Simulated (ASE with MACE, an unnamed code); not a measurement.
# Hydroxylated HfO2(111) and GeCl4: energies of the steps

Which steps of the reaction of GeCl4 with hydroxylated HfO2(111) release energy, and how far does that hang on the level of theory?

Calculated with the unnamed code: Kohn-Sham DFT, PBE+D3(BJ), PAW (set soft_2), plane waves; cutoff 420 eV, fermi-dirac smearing of 0.025 eV (for the slabs). Every cell is relaxed with this functional, then solved at fixed geometry with r2SCAN+D4, PBE+D3(BJ) on a denser mesh, PBE and RPBE+D3(BJ). Cutoffs: 420 eV for PBE+D3(BJ), PBE and RPBE+D3(BJ); 500 eV for r2SCAN+D4.

**The cells**

The cell holds 63 atoms: 18 Hf, 39 O and 6 H. Its edges and angles: a = 10.776 Å, b = 10.776 Å, c = 22.312 Å, α = 90.0°, β = 90.0°, γ = 120.0°. It derives from HfO2 (hydroxylated HfO2(111)). The starting structure: Fluorite-type HfO2(111), 3 x 3 cells, two O-Hf-O trilayers, three waters split on the upper face (lattice constants typed as starting values near PBE's), about 15 Å of vacuum, lower atoms held. Vacuum lies along c. 27 atoms are held.

- GeCl4 on hydroxylated HfO2(111): one whole molecule of GeCl4 lowered over an O-H group, eased by MACE.
- GeCl4 after losing HCl on hydroxylated HfO2(111): the H of one O-H group replaced by the Ge fragment of GeCl4 less one ligand, eased by MACE.
- GeCl4 fragment with one ligand changed to OH on hydroxylated HfO2(111): the bound fragment with one more ligand replaced by OH, eased by MACE.

Molecules sit alone in boxes of 12 to 15 Å, at Γ at every level, with a smearing of 0.01 eV.

The input of the single point on the relaxed bare surface:

```yaml
crystal:
  lattice:
    - [10.77631, 0.0, 0.0]
    - [-5.38815, 9.33256, 0.0]
    - [0.0, 0.0, 22.31226]
  atoms:
    - { symbol: Hf, position: [0.99101, 0.00266, 0.07846] }
    - { symbol: O, position: [0.00868, 0.01293, 0.17072] }
    - { symbol: Hf, position: [0.23636, 0.12787, 0.20299] }
    - { symbol: O, position: [0.23657, 0.1102, 0.10504] }
    [... 57 atom lines left out ...]
    - { symbol: H, position: [0.55061, 0.86398, 0.32837] }
    - { symbol: H, position: [0.76186, 0.92225, 0.29261] }
kpoints:
  mp_grid: { grid: [1, 1, 1] }
hamiltonian:
  xc: pbe
  dispersion: d3bj
scf:
  occupations: { method: fermi_dirac, width: 0.025 }
output:
  forces: true
  populations: true
  dos:
    method: { smearing: { sigma: 0.08 } }
    de: 0.1
    projected:
      site_lists:
        H: [H]
        Hf: [Hf]
        O: [O]
        slab: [... 63 sites ...]
  eigenvalues: true
  write_density: true
  write_potential: true
  volumetric_format: npy
```

| cell | formula | k-mesh | relaxation steps | gain on relaxing (eV) | free energy, PBE+D3(BJ) (eV) | Kohn-Sham gap (eV) | time of its runs on this page |
| --- | --- | --- | --- | --- | --- | --- | --- |
| hydroxylated HfO2(111) | Hf18H6O39 | 1×1×1 | 9 | 0.09 | -305305.346 | 4.23 | 4.6 min |
| GeCl4 on hydroxylated HfO2(111) | Hf18GeH6Cl4O39 | 1×1×1 | 28 | 0.23 | -313923.634 | 2.89 | 8.6 min |
| GeCl4 after losing HCl on hydroxylated HfO2(111) | Hf18GeH5Cl3O39 | 1×1×1 | 10 | 0.23 | -312827.053 | 3.76 | 4.9 min |
| GeCl4 fragment with one ligand changed to OH on hydroxylated HfO2(111) | Hf18GeH6Cl2O40 | 1×1×1 | 13 | 0.20 | -312329.709 | 4.02 | 5.5 min |
| GeCl4 | GeCl4 | 1×1×1 | 4 | 0.01 | -8617.808 | 4.44 | 27 s |
| H2O | H2O | 1×1×1 | 4 | 0.15 | -599.231 | 6.23 | 16 s |
| HCl | HCl | 1×1×1 | 4 | 0.03 | -1096.239 | 6.80 | 16 s |

The gap is that between the highest filled and lowest empty Kohn-Sham level; a dash marks none computed or no clear gap. Times come from shared hosts and are rough.

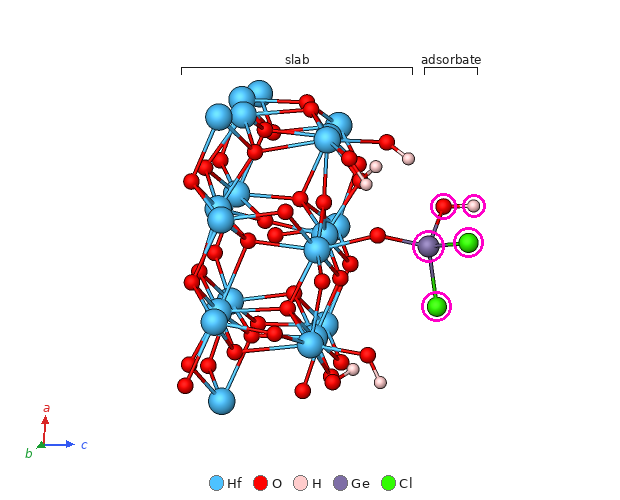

GeCl4 fragment with one ligand changed to OH on hydroxylated HfO2(111), relaxed; added atoms are ringed. Some periodic images of atoms are drawn too.

**Reaction energies**

Products less reactants, from the free energies above and their like at the other levels, in eV; negative values release energy:

```
                                                 change  PBE+D3(BJ)  r2SCAN+D4  PBE+D3(BJ), denser mesh    PBE  RPBE+D3(BJ)
                                    adsorption of GeCl4       -0.48      -0.40                    -0.48  -0.01        -0.56
ligand exchange: surface + GeCl4 → bound fragment + HCl       -0.14      -0.12                    -0.14   0.25        -0.16
      co-reactant step: bound fragment + H2O → OH + HCl        0.34       0.29                     0.34   0.27         0.51
```

Worked for the first row at PBE+D3(BJ): (-313923.634) − (-305305.346) − (-8617.808) = -0.480 eV (from unrounded energies).

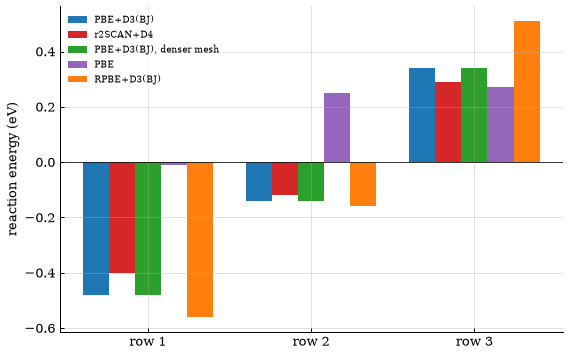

Reaction energies by row of the table and level of theory.

**What the relaxations did**

Bonds are pairs closer than 1.18 times the sum of covalent radii, pairs of two metal atoms left out; a bond counts as made or broken only if it crosses from under that bound to over 1.3 times, or back. All concern the added atoms.

| cell | bonds to the surface at the end | nearest contact (Å) | made in DFT | broken in DFT | largest move (Å) |
| --- | --- | --- | --- | --- | --- |
| GeCl4 on hydroxylated HfO2(111) | none | Cl–H 2.52 | none | none | 2.81 |
| GeCl4 after losing HCl on hydroxylated HfO2(111) | 1 Ge–O | Ge–O 1.73 | none | none | 1.24 |
| GeCl4 fragment with one ligand changed to OH on hydroxylated HfO2(111) | 1 Ge–O | Ge–O 1.72 | none | none | 1.28 |

**Findings**

Row 1 releases 0.48 eV at PBE+D3(BJ). The molecule stays whole, with no bond to the surface by this rule. At the same geometries the levels give -0.56 (RPBE+D3(BJ)) to -0.01 eV (PBE), the denser mesh leaves it within 0.01 eV and the D3 term supplies -0.47 eV of it. Row 2 releases 0.14 eV at PBE+D3(BJ). At the same geometries the levels give -0.16 (RPBE+D3(BJ)) to 0.25 eV (PBE), so its sign hangs on the dispersion term, the denser mesh leaves it within 0.01 eV and the D3 term supplies -0.38 eV of it. Row 3 costs 0.34 eV at PBE+D3(BJ). At the same geometries the levels give 0.27 (PBE) to 0.51 eV (RPBE+D3(BJ)), the denser mesh leaves it within 0.01 eV and the D3 term supplies +0.06 eV of it. Counted from the adsorbed state, the exchange costs 0.34 eV, with the by-product taken away as gas.

Limits: These are static energies with no barriers, zero-point energy or heat. Where a gas molecule is taken up, its entropy is lost, which at room temperature and above is worth several tenths of an eV to over 1 eV a molecule and isn't counted. All slabs, the starting one too, were first eased by a machine-learned potential, and one starting arrangement a cell was relaxed; others may lie lower. Only one face is changed, and the cells carry no dipole correction. Levels with D3 or D4 differ in the size of their dispersion terms as well as in the functional. Spin–orbit coupling is left out, which matters for the levels of the heavy elements. In some runs the program notes that the exchange-correlation potential is rough where the density is thin.

Wall times in the study that this comes from, which may hold more runs than are used here, on shared hosts:

| program | run | level | atoms | k-mesh | cutoff | hardware | runs | wall time |
| --- | --- | --- | --- | --- | --- | --- | --- | --- |
| unnamed code | SCF | PBE+D3(BJ) | 2 to 68 | 1×1×1 to 2×2×1 | 420 eV | 8 threads of Arm Neoverse V1 | 8 | 0.99 to 61 s each |
| unnamed code | relaxation of atoms | PBE+D3(BJ) | 2 to 68 | 1×1×1 | 420 eV | 8 threads of Arm Neoverse V1 | 7 | 3 s to 5.8 min each |
| unnamed code | SCF and DOS | PBE+D3(BJ) | 2 to 68 | 1×1×1 | 420 eV | 8 threads of Arm Neoverse V1 | 7 | 1.1 to 28 s each |
| unnamed code | SCF | r2SCAN+D4 | 2 to 68 | 1×1×1 | 500 eV | 8 threads of Arm Neoverse V1 | 7 | 8.1 to 48 s each |
| unnamed code | SCF | PBE | 2 to 68 | 1×1×1 | 420 eV | 8 threads of Arm Neoverse V1 | 7 | 1 to 17 s each |
| unnamed code | SCF | RPBE+D3(BJ) | 2 to 68 | 1×1×1 | 420 eV | 8 threads of Arm Neoverse V1 | 7 | 1.1 to 19 s each |

[Logs are printed without paths, hosts, clocks, repeated set-up lines and the standing remarks that a program may print on its own settings, such as how far it seeks lower states.]

[Hosts, paths, dates, database ids (printed as entryN), source tags and the programs' standing remarks are cut or masked in the printed files.]
